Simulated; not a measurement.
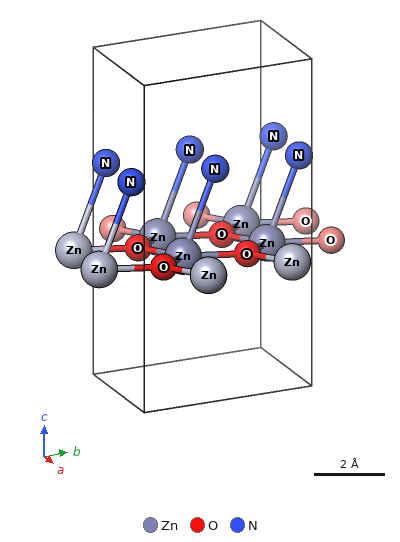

*The structure as given in the input (ball-and-stick view of the 2 × 2 repeat of the cell, with the vacuum cut short, seen slightly off an axis; neighbours outside the cell are drawn fainter). An atom can appear more than once, as a periodic image.*

# Run report: ZnNO, geometry relaxation (part 1 of 2)

ZnNO (slab, 3 atoms in the cell), computed with DFT PBE+D3(BJ), scalar-relativistic, plane waves, PAW, PAW set soft_1, spin-polarised.

The input holds or restrains some coordinates. Forces given for the steps count only the free coordinates. Figures and captions count atoms from 1; the log counts them from 0 in places.

## Input
```yaml
crystal:
  lattice:
    - [3.2718507586, 0.0, 0.0]
    - [-1.6359253793, 2.8335058743, 0.0]
    - [0.0, 0.0, 15.5]
  atoms:
    - { symbol: Zn, position: [0.3333333333, 0.6666666667, 0.2580645161] }
    - { symbol: O, position: [0.6666666667, 0.3333333333, 0.2580645161] }
    - { symbol: "N", position: [0.5, 1.0, 0.4193548387], spin: 3.0 }
basis:
  ecutwfc: 420
kpoints:
  mp_grid: { grid: [9, 9, 1] }
hamiltonian:
  xc: pbe
  pseudopotentials: { kind: paw, paw: { folder: soft_1 } }
  dispersion: d3bj
scf:
  occupations: { method: gaussian, width: 0.05 }
output:
  forces: true
  eigenvalues: true
  populations: true
magnetization:
  spin_polarized: true
relax:
  adjacent_minimum: "off"
  f_tol: 0.025
  max_steps: 16
  constraints: [{ sites: [0, 1] }, { sites: [2], fix: xy }]
efield:
  axis: 3
  dipole_correction: true
  ramp_width: 0.04
```

Hardware: 1 thread of AMD EPYC (Zen 5), 64 GiB of memory available, shared host.

Run as:
```bash
dft run input.yaml --threads 1 --pin off --max-ram 3072MiB --backend cpu --events-out ev --progress --plain --runs-dir out
```

## What the program printed
```
Engine: dft, x86_64-unknown-linux-gnu
Pseudopotentials: kind: paw
Pseudopotential: Zn, paw, valence charge 12, recommended cutoff 420 eV (normal), [file]
Pseudopotential: O, paw, valence charge 6, recommended cutoff 420 eV (normal), [file]
Pseudopotential: N, paw, valence charge 5, recommended cutoff 420 eV (normal), [file]
Functional definition: PBE
  parameter kappa = 0.804
  parameter beta = 0.06672455060314922
  exchange = pbe_x(kappa = kappa, mu = beta*pi^2/3)
  correlation = pbe_c(beta = beta)
Crystal: 3 atoms, lattice volume = 143.698 Å³
Basis set: ecut = 420 eV, 2871 PW (Γ), exchange–correlation on 48×48×216 points (8 copies of the dense FFT grid, shifted against one another)
Bands: 17, of which v1, the nominal top of the filled ones, is band 12 counted from 1 (11 counted from 0)
Symmetry: 2 space group operations
k-points: 25 of 81 (time reversal used)
Non-local potential: Zn, projectors of the file, l = 0: 2, l = 1: 2, l = 2: 3, l = 3: 1
Non-local potential: O, projectors of the file, l = 0: 2, l = 1: 2, l = 2: 1
Non-local potential: N, projectors of the file, l = 0: 2, l = 1: 2, l = 2: 1
PAW form: soft (Blöchl's): semilocal exchange-correlation on the pseudo side does not see the compensation charge
PAW one-centre angular grid: Zn, 590 points (default); XC on 64 Gauss nodes
PAW one-centre angular grid: O, 110 points (default); XC on 64 Gauss nodes
PAW one-centre angular grid: N, 110 points (default); XC on 64 Gauss nodes
Initial density: superposition of atomic densities (neutral atoms: chi_scale 0, normalization atom)
Starting moments: Σ|m| = 3 μB on 1 of 3 sites
Initial wavefunctions: pseudopotential atomic-orbital guess
Functional: x = pbe(κ = 0.804, μ = 0.2195149727645171), c = pbe(β = 0.06672455060314922)
SCF iter   1: F=—  HF=-4267.410031 eV  |F-HF|=—  |Δ(HF+E_count)|=         —  Δρ=3.56e-2 (↑3.56e-2 ↓3.32e-2)  dr2=7.66e0  dr2_m=1.69e-2  M=3.000 μB ∫|m|=3.002 μB  β_m=0.30  ethr=3.10e-3  p=0.000 e·Å  D=4.54e-6 V/Å  ΔV_dip=-0.00 eV  dr2_dipole=2.97e-4  V_vac-E_F(+/−)=6.99/6.99 eV  ⟨swp⟩=6.2  Hψ=5176  notcnv=0
efield: sawtooth ramp at fractional position 0.8187 (placed from the atoms, in the widest stretch of the axis that holds none; the zero of the levels goes with the place), width 0.0400; the density the first Hamiltonian is built on has a dipole p = 0.000 e·Å; the dipole correction subtracts the counter field D = 4.54e-6 V/Å, which shifts the + side's vacuum level by -0.00 eV against the − side's; the planar-averaged density in the ramp window peaks in size at 6.7e-6 e/Å³
preconditioner: auto → none  [insulator: Δε(μ)=2.015 eV  Ē_g=11.916 eV  σ=0.050 eV  W_gap=1.00  n_scr=8 (ndim 8)  ℏωp=14.9 eV  f_vac=0.624  D(μ)=0.00/eV (n_scr^D=0)  ε∞_Penn≈2.6]
SCF iter   2: F=—  HF=-4265.470019 eV  |F-HF|=—  |Δ(HF+E_count)|=    1.94e0  Δρ=1.40e-2 (↑1.03e-2 ↓1.40e-2)  dr2=4.14e-1  dr2_m=3.35e-2  M=2.996 μB ∫|m|=3.006 μB  β_m=0.30  ethr=3.10e-3  p=0.007 e·Å  D=8.21e-3 V/Å  ΔV_dip=-0.13 eV  dr2_dipole=3.83e-2  V_vac-E_F(+/−)=5.59/5.72 eV  ⟨swp⟩=3.1  Hψ=2212  notcnv=0  defer=69  κ⁻¹=1.0e0(r=1)
SCF iter   3: F=—  HF=-4265.422660 eV  |F-HF|=—  |Δ(HF+E_count)|=   4.74e-2  Δρ=6.43e-3 (↑6.43e-3 ↓6.39e-3)  dr2=1.49e-1  dr2_m=6.85e-3  M=3.000 μB ∫|m|=3.010 μB  β_m=1.00  ethr=1.80e-3  p=-0.061 e·Å  D=-7.68e-2 V/Å  ΔV_dip=1.19 eV  dr2_dipole=3.50e-3  V_vac-E_F(+/−)=6.14/4.95 eV  ⟨swp⟩=2.4  Hψ=1540  notcnv=0  defer=70  κ⁻¹=2.8e-2(r=2)
SCF iter   4: F=—  HF=-4265.411175 eV  |F-HF|=—  |Δ(HF+E_count)|=   1.15e-2  Δρ=4.77e-3 (↑4.11e-3 ↓4.77e-3)  dr2=4.76e-2  dr2_m=1.49e-3  M=3.000 μB ∫|m|=3.019 μB  β_m=0.30  ethr=6.46e-4  p=-0.043 e·Å  D=-5.37e-2 V/Å  ΔV_dip=0.83 eV  dr2_dipole=7.38e-4  V_vac-E_F(+/−)=5.85/5.02 eV  ⟨swp⟩=2.5  Hψ=1346  notcnv=0  defer=70  κ⁻¹=3.1e-3(r=3)
SCF iter   5: F=—  HF=-4265.406820 eV  |F-HF|=—  |Δ(HF+E_count)|=   4.36e-3  Δρ=1.17e-3 (↑1.13e-3 ↓1.17e-3)  dr2=1.50e-3  dr2_m=9.80e-4  M=3.000 μB ∫|m|=3.020 μB  β_m=1.20  ethr=2.07e-4  p=-0.054 e·Å  D=-6.83e-2 V/Å  ΔV_dip=1.06 eV  dr2_dipole=2.62e-5  V_vac-E_F(+/−)=5.85/4.80 eV  ⟨swp⟩=3.2  Hψ=1797  notcnv=0  defer=71
Mixer restart at iter 5: flushing history
spin-set hold released at iteration 5 (site moments contracting): the magnetisation degrees of freedom join the quasi-Newton model from the next iteration; the mixer history was flushed
SCF iter   6: F=—  HF=-4265.409179 eV  |F-HF|=—  |Δ(HF+E_count)|=   2.36e-3  Δρ=5.68e-4 (↑4.86e-4 ↓5.68e-4)  dr2=6.77e-4  dr2_m=1.24e-5  M=3.000 μB ∫|m|=3.024 μB  β_m=1.20  ethr=6.51e-6  p=-0.056 e·Å  D=-7.08e-2 V/Å  ΔV_dip=1.10 eV  dr2_dipole=2.97e-5  V_vac-E_F(+/−)=5.88/4.78 eV  ⟨swp⟩=2.0  Hψ=1353  notcnv=0  defer=71  κ⁻¹=1.0e0(r=1)
density mixer auto → broyden: gapped, with few screened modes (density of states about μ 0.27 of a free-electron gas's, 8 screened modes)
SCF iter   7: F=—  HF=-4265.409715 eV  |F-HF|=—  |Δ(HF+E_count)|=   5.36e-4  Δρ=3.16e-4 (↑3.14e-4 ↓3.16e-4)  dr2=2.60e-4  dr2_m=1.58e-6  M=3.000 μB ∫|m|=3.025 μB  β_m=1.20  ethr=2.94e-6  p=-0.059 e·Å  D=-7.41e-2 V/Å  ΔV_dip=1.15 eV  dr2_dipole=3.72e-7  V_vac-E_F(+/−)=5.90/4.76 eV  ⟨swp⟩=1.6  Hψ=937  notcnv=0  defer=71  κ⁻¹=1.9e-1(r=2)
SCF iter   8: F=—  HF=-4265.410084 eV  |F-HF|=—  |Δ(HF+E_count)|=   3.69e-4  Δρ=1.95e-4 (↑1.76e-4 ↓1.95e-4)  dr2=8.31e-5  dr2_m=2.16e-6  M=3.000 μB ∫|m|=3.025 μB  β_m=1.20  ethr=1.13e-6  p=-0.059 e·Å  D=-7.40e-2 V/Å  ΔV_dip=1.15 eV  dr2_dipole=1.77e-6  V_vac-E_F(+/−)=5.90/4.75 eV  ⟨swp⟩=2.4  Hψ=1306  notcnv=0  defer=71  κ⁻¹=8.9e-2(r=3)
SCF iter   9: F=—  HF=-4265.410299 eV  |F-HF|=—  |Δ(HF+E_count)|=   2.15e-4  Δρ=5.64e-5 (↑4.45e-5 ↓5.64e-5)  dr2=7.68e-6  dr2_m=1.76e-7  M=3.000 μB ∫|m|=3.026 μB  β_m=1.20  ethr=6.79e-8  p=-0.060 e·Å  D=-7.51e-2 V/Å  ΔV_dip=1.16 eV  dr2_dipole=1.22e-8  V_vac-E_F(+/−)=5.91/4.75 eV  ⟨swp⟩=7.9  Hψ=5015  notcnv=0  κ⁻¹=6.9e-3(r=4)
SCF iter  10: F=-4265.410324 eV  HF=-4265.410323 eV  |F-HF|=1.63e-6  |Δ(HF+E_count)|=   2.38e-5  Δρ=1.49e-5 (↑1.49e-5 ↓1.05e-5)  dr2=3.87e-7  dr2_m=3.50e-8  M=3.000 μB ∫|m|=3.026 μB  ethr=3.34e-8  p=-0.060 e·Å  D=-7.51e-2 V/Å  ΔV_dip=1.16 eV  dr2_dipole=3.18e-8  V_vac-E_F(+/−)=5.91/4.74 eV  ⟨swp⟩=6.1  Hψ=3621  notcnv=0
SCF 1 converged in 10 iterations: F = -4265.410324 eV  dr2 = 3.87e-7
  greatest PAW one-centre occupation: 0.989 electrons in one spin orbital (limit 2), on the Zn atom at site 0 (counted from 0), in its partial waves of l = 2
relax step   1: F+E_penalty+E_count = -4265.41032417 eV  Δ(F+E_penalty+E_count) = +0.000e0 eV  max|allowed force component| = 3.519e-2 eV/Å  Δτ_max = 0.0000 Å  (10 SCF iters, dr2 threshold 1.56e-5 eV, accepted)
Initial density: handed on by an earlier stage of this run
Starting moments: Σ|m| = 3 μB on 1 of 3 sites; this step starts from the density that it was given
Initial wavefunctions: those handed on with the density
iter 1 solved again at ethr=6.21e-7 eV; its pass at ethr=3.10e-3 eV (dr2=1.43e-4 eV) is discarded
SCF iter   1: F=—  HF=-4265.410737 eV  |F-HF|=—  |Δ(HF+E_count)|=         —  Δρ=3.43e-4 (↑3.43e-4 ↓3.40e-4)  dr2=1.42e-4  dr2_m=1.24e-4  M=3.000 μB ∫|m|=3.026 μB  β_m=1.20  ethr=6.21e-7  p=-0.060 e·Å  D=-7.51e-2 V/Å  ΔV_dip=1.16 eV  dr2_dipole=1.61e-5  V_vac-E_F(+/−)=5.90/4.74 eV  ⟨swp⟩=1.8  Hψ=3142  notcnv=0  defer=71
efield: sawtooth ramp at fractional position 0.8187 (handed on by an earlier solve), width 0.0400; the density the first Hamiltonian is built on has a dipole p = -0.060 e·Å; the dipole correction subtracts the counter field D = -7.51e-2 V/Å, which shifts the + side's vacuum level by +1.16 eV against the − side's; the planar-averaged density in the ramp window peaks in size at 6.9e-6 e/Å³
preconditioner: auto → none  [insulator: Δε(μ)=0.749 eV  Ē_g=11.294 eV  σ=0.050 eV  W_gap=1.00  n_scr=8 (ndim 8)  ℏωp=14.9 eV  f_vac=0.637  D(μ)=0.00/eV (n_scr^D=0)  ε∞_Penn≈2.7]
SCF iter   2: F=—  HF=-4265.410873 eV  |F-HF|=—  |Δ(HF+E_count)|=   1.37e-4  Δρ=1.29e-4 (↑8.59e-5 ↓1.29e-4)  dr2=2.73e-5  dr2_m=4.25e-6  M=3.000 μB ∫|m|=3.026 μB  β_m=1.20  ethr=6.19e-7  p=-0.058 e·Å  D=-7.32e-2 V/Å  ΔV_dip=1.13 eV  dr2_dipole=9.52e-7  V_vac-E_F(+/−)=5.89/4.76 eV  ⟨swp⟩=2.3  Hψ=1367  notcnv=0  defer=71  κ⁻¹=1.0e0(r=1)
density mixer auto → broyden: gapped, with few screened modes (density of states about μ 0.27 of a free-electron gas's, 8 screened modes)
SCF iter   3: F=—  HF=-4265.410880 eV  |F-HF|=—  |Δ(HF+E_count)|=   6.98e-6  Δρ=5.96e-5 (↑5.94e-5 ↓5.96e-5)  dr2=7.95e-6  dr2_m=5.06e-8  M=3.000 μB ∫|m|=3.026 μB  β_m=1.20  ethr=1.19e-7  p=-0.058 e·Å  D=-7.36e-2 V/Å  ΔV_dip=1.14 eV  dr2_dipole=1.43e-8  V_vac-E_F(+/−)=5.89/4.75 eV  ⟨swp⟩=2.1  Hψ=1333  notcnv=0  defer=71  κ⁻¹=1.9e-2(r=2)
SCF iter   4: F=—  HF=-4265.410882 eV  |F-HF|=—  |Δ(HF+E_count)|=   1.47e-6  Δρ=2.72e-5 (↑2.72e-5 ↓2.44e-5)  dr2=9.56e-7  dr2_m=2.30e-8  M=3.000 μB ∫|m|=3.026 μB  β_m=1.20  ethr=3.46e-8  p=-0.058 e·Å  D=-7.35e-2 V/Å  ΔV_dip=1.14 eV  dr2_dipole=2.10e-8  V_vac-E_F(+/−)=5.89/4.75 eV  ⟨swp⟩=2.0  Hψ=906  notcnv=0  defer=71  κ⁻¹=3.3e-3(r=3)
SCF iter   5: F=—  HF=-4265.410882 eV  |F-HF|=—  |Δ(HF+E_count)|=   8.52e-7  Δρ=1.30e-5 (↑1.27e-5 ↓1.30e-5)  dr2=2.29e-7  dr2_m=1.72e-9  M=3.000 μB ∫|m|=3.026 μB  β_m=1.20  ethr=4.16e-9  p=-0.058 e·Å  D=-7.34e-2 V/Å  ΔV_dip=1.14 eV  dr2_dipole=5.63e-10  V_vac-E_F(+/−)=5.89/4.75 eV  ⟨swp⟩=2.0  Hψ=1075  notcnv=0  defer=71  κ⁻¹=4.6e-4(r=4)
SCF iter   6: F=-4265.410883 eV  HF=-4265.410883 eV  |F-HF|=2.46e-8  |Δ(HF+E_count)|=   2.55e-7  Δρ=4.53e-6 (↑4.18e-6 ↓4.53e-6)  dr2=3.12e-8  dr2_m=8.93e-10  M=3.000 μB ∫|m|=3.026 μB  ethr=4.35e-10  p=-0.058 e·Å  D=-7.33e-2 V/Å  ΔV_dip=1.14 eV  dr2_dipole=1.22e-9  V_vac-E_F(+/−)=5.89/4.75 eV  ⟨swp⟩=7.8  Hψ=3881  notcnv=0
SCF 2 converged in 6 iterations: F = -4265.410883 eV  dr2 = 3.12e-8
relax step   2: F+E_penalty+E_count = -4265.41088277 eV  Δ(F+E_penalty+E_count) = -5.586e-4 eV  max|allowed force component| = 2.301e-2 eV/Å  Δτ_max = 0.0193 Å  (6 SCF iters, accepted)
```

Cost: the PBE+D3(BJ) relaxation behind this (3 atoms in its input) took 15 s of wall time on one thread of AMD EPYC 9R45 (Zen 5). The machine was shared, and the program was a development build.
